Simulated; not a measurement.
# Single-point calculation, with input and output: AlSiH5SO2 (charge +1)

System: AlSiH5SO2, charge +1, multiplicity 2.
Method: PBE0/6-31G*, UKS.

The geometry is that of the parent species in another charge or spin state. The geometry comes from this level: PBE0-D4/def2-TZVP.

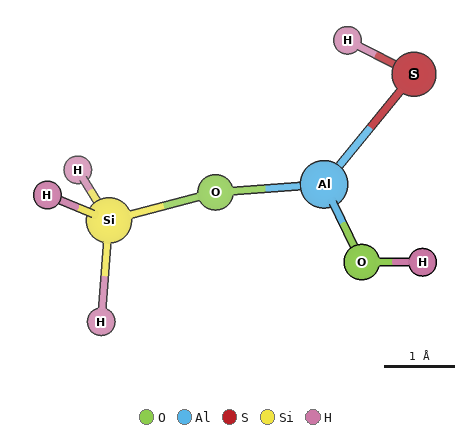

The structure as given in the input (ball-and-stick view, seen at a tilt). Sticks mark near contacts. Bond lengths as drawn: Al–O 1.67 to 1.68 Å, Al–S 2.17 Å, H–O 0.96 Å, H–S 1.34 Å, H–Si 1.49 Å and O–Si 1.62 Å.

The input
```yaml
crystal:
  periodic: [false, false, false]
  atoms:
    - {symbol: O, position_ang: [-1.746300, 0.961600, 1.542600]}
    - {symbol: Al, position_ang: [-0.197000, 0.862300, 0.888700]}
    - {symbol: S, position_ang: [1.391400, 2.184800, 1.558500]}
    - {symbol: O, position_ang: [0.115600, -0.274800, -0.296000]}
    - {symbol: Si, position_ang: [0.068100, -1.469200, -1.396800]}
    - {symbol: H, position_ang: [-2.005600, 1.582100, 2.220800]}
    - {symbol: H, position_ang: [2.280100, 1.629900, 0.716200]}
    - {symbol: H, position_ang: [-0.668400, -1.019900, -2.607700]}
    - {symbol: H, position_ang: [-0.608800, -2.668100, -0.835500]}
    - {symbol: H, position_ang: [1.454000, -1.839800, -1.787800]}
basis:
  gaussian: {orbitals: 6-31G_st_-spherical.json}
total_charge: 1
magnetization: {spin_polarized: true, initial_magnetization: 1}
hamiltonian: {xc: {name: PBE0}}
accuracy: high
output: {orbitals: {seedname: orbitals}}
```

Launched with:
```bash
dft run molecule.yaml --threads 1 --pin off --max-ram 2610MiB --events-out events.jsonl --progress --plain --runs-dir runs
```

The program's output
```
Functional definition: PBE0
  name "PBE0"
  parameter a = 0.25
  parameter kappa = 0.804
  parameter beta = 0.06672455060314922
  exchange = (1 - a)*pbe_x(kappa = kappa, mu = beta*pi^2/3) + a*exact_x
  correlation = pbe_c(beta = beta)
1999 factors; integrals over basis functions are off by at most 6.4e-9 eV
mean field evaluation 1: about -29445.4778 eV, gradient 7.0e1 eV
mean field evaluation 2: about -29262.0839 eV, gradient 1.7e2 eV
mean field evaluation 4: about -29458.4253 eV, gradient 2.3e1 eV
mean field evaluation 8: about -29463.7507 eV, gradient 1.2e0 eV
mean field evaluation 16: about -29464.0134 eV, gradient 6.8e-2 eV
mean field evaluation 32: about -29464.0153 eV, gradient 9.8e-4 eV
mean field evaluation 64: about -29463.9934 eV, gradient 4.7e-1 eV
mean field -29464.01530951 eV, -1082.7825911977 hartree, gradient 7.3e-8 eV, S^2 0.756401; 6 other end points of the search recorded, 0 dependent functions left out
reference -29464.01531301 eV, -1082.7825913261 hartree; 32, 31 occupied and 60, 61 virtual orbitals, 1999 factors
Total energy: -29464.01531301 eV, -1082.7825913261 hartree
```

Key numbers

```csv
quantity,value
outcome,converged
total energy,−1082.782591 hartree
basis functions,92
⟨S²⟩,0.756
SCF solution under orbital rotations,stable
HOMO (either spin),−12.92 eV
LUMO (either spin),−11.89 eV
hardware,"1 thread of Arm Neoverse V2, 24 GiB of memory available, shared host"
wall time,60 s
peak memory,0.54 GiB
```
